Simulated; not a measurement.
# What a change does: single-point calculation on C2H9InN

System: C2H9InN, charge −1.
Method of run A: RKS PBE-D4/def2-TZVPD.

The geometry comes from this level: PBE0-D4/def2-SVPD. Text and figures count atoms from 1; the logs count them from 0 in places.

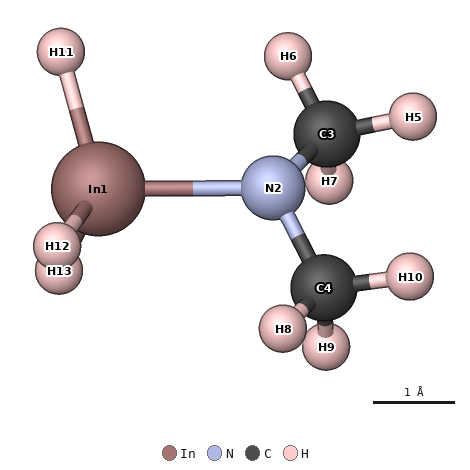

The input geometry (ball-and-stick view, seen at a tilt; atoms are numbered from 1 in the order of the input). Sticks mark near contacts. Bond lengths as drawn: C–H 1.10 to 1.12 Å, C–N 1.43 Å, H–In 1.78 to 1.79 Å and In–N 2.17 Å.

**The input, run A**
```yaml
crystal:
  periodic: [false, false, false]
  atoms:
    - {symbol: In, position_ang: [0.002530, 0.002797, -1.905154]}
    - {symbol: N, position_ang: [0.206293, 0.368730, 0.221452]}
    - {symbol: C, position_ang: [1.055319, -0.521313, 0.941820]}
    - {symbol: C, position_ang: [-0.997732, 0.625810, 0.939894]}
    - {symbol: H, position_ang: [1.338785, -0.109752, 1.940729]}
    - {symbol: H, position_ang: [1.991962, -0.705412, 0.390018]}
    - {symbol: H, position_ang: [0.600442, -1.525684, 1.151721]}
    - {symbol: H, position_ang: [-1.644537, 1.326954, 0.386908]}
    - {symbol: H, position_ang: [-1.615145, -0.287825, 1.149061]}
    - {symbol: H, position_ang: [-0.797243, 1.083290, 1.938925]}
    - {symbol: H, position_ang: [1.668211, -0.097062, -2.519777]}
    - {symbol: H, position_ang: [-0.930223, 1.383087, -2.527135]}
    - {symbol: H, position_ang: [-0.878661, -1.543630, -2.108453]}
basis:
  gaussian: {orbitals: def2-TZVPD, initial_orbitals: start.molden}
total_charge: -1
hamiltonian: {xc: pbe, dispersion: d4}
scf: {omitted_lower_state_checks: [starts]}
output: {orbitals: {seedname: orbitals}}
```

Command:
```bash
dft run in.yaml --threads 4 --pin off --events-out ev --progress --plain --max-ram 3916MiB
```

Hardware: 4 threads of Arm Neoverse V1, 95 GiB of memory available, shared host.

**Output (run A)**
```
Functional definition: PBE
  parameter kappa = 0.804
  parameter beta = 0.06672455060314922
  exchange = pbe_x(kappa = kappa, mu = beta*pi^2/3)
  correlation = pbe_c(beta = beta)
these checks for a lower state are left out or cut short: starts
1417 factors; their error is unknown
mean field evaluation 1: about -8880.9439 eV, gradient 8.6e0 eV
mean field evaluation 2: about -8881.0646 eV, gradient 1.3e-1 eV
mean field evaluation 4: about -8881.0223 eV, gradient 6.3e-4 eV
mean field -8881.02232342 eV, -326.3715506125 hartree, gradient 9.9e-6 eV, S^2 0.000000; 0 other end points of the search recorded, 0 dependent functions left out
reference -8881.02239660 eV, -326.3715533018 hartree; 25, 25 occupied and 223, 223 virtual orbitals, 1417 factors
Total energy: -8881.32972711 eV, -326.3828474898 hartree
Checks for a lower state left out: starts
```

For run B the input was changed thus:
```diff
-hamiltonian: {xc: pbe, dispersion: d4}
+hamiltonian: {xc: pbe0, dispersion: d4}
```

What does this change do to the results?

The total energies belong to different models, so their difference says nothing on which is more stable or more accurate. The HOMO goes from 0.12 to −1.04 eV. The LUMO goes from 2.86 to 3.32 eV.

**Output (run B)**
```
Functional definition: PBE0
  parameter a = 0.25
  parameter kappa = 0.804
  parameter beta = 0.06672455060314922
  exchange = (1 - a)*pbe_x(kappa = kappa, mu = beta*pi^2/3) + a*exact_x
  correlation = pbe_c(beta = beta)
these checks for a lower state are left out or cut short: starts
1499 factors; their error is unknown
mean field evaluation 1: about -8879.2518 eV, gradient 9.7e1 eV
mean field evaluation 2: about -8881.4760 eV, gradient 2.8e0 eV
mean field evaluation 4: about -8881.5552 eV, gradient 4.8e-1 eV
mean field evaluation 8: about -8881.5556 eV, gradient 2.6e-5 eV
mean field -8881.55557887 eV, -326.3911473888 hartree, gradient 2.6e-5 eV, S^2 0.000000; 0 other end points of the search recorded, 0 dependent functions left out
reference -8881.55563487 eV, -326.3911494467 hartree; 25, 25 occupied and 223, 223 virtual orbitals, 1499 factors
Total energy: -8881.81661562 eV, -326.4007403123 hartree
Checks for a lower state left out: starts
```

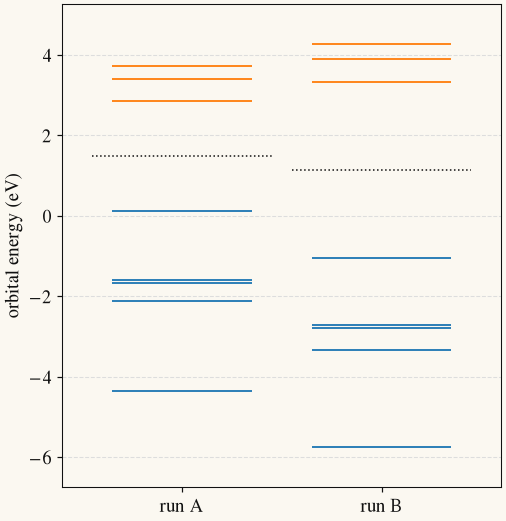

The five highest filled and three lowest empty orbital energies of the two runs; the dotted lines part filled from empty levels. The HOMO–LUMO gap is 2.74 eV in run A and 4.35 eV in run B.

**The two runs side by side**

| quantity | run A | run B |
| --- | --- | --- |
| outcome | converged | converged |
| total energy (hartree) | −326.382847 | −326.400740 |
| HOMO (eV) | 0.12 | −1.04 |
| LUMO (eV) | 2.86 | 3.32 |
| basis functions | 248 | 248 |
| wall time (shared host) | 3.2 s | 4.3 s |

For run A: The highest filled orbital lies above zero: either the extra electron isn't bound at this level, or the self-interaction error of the functional lifts the level.
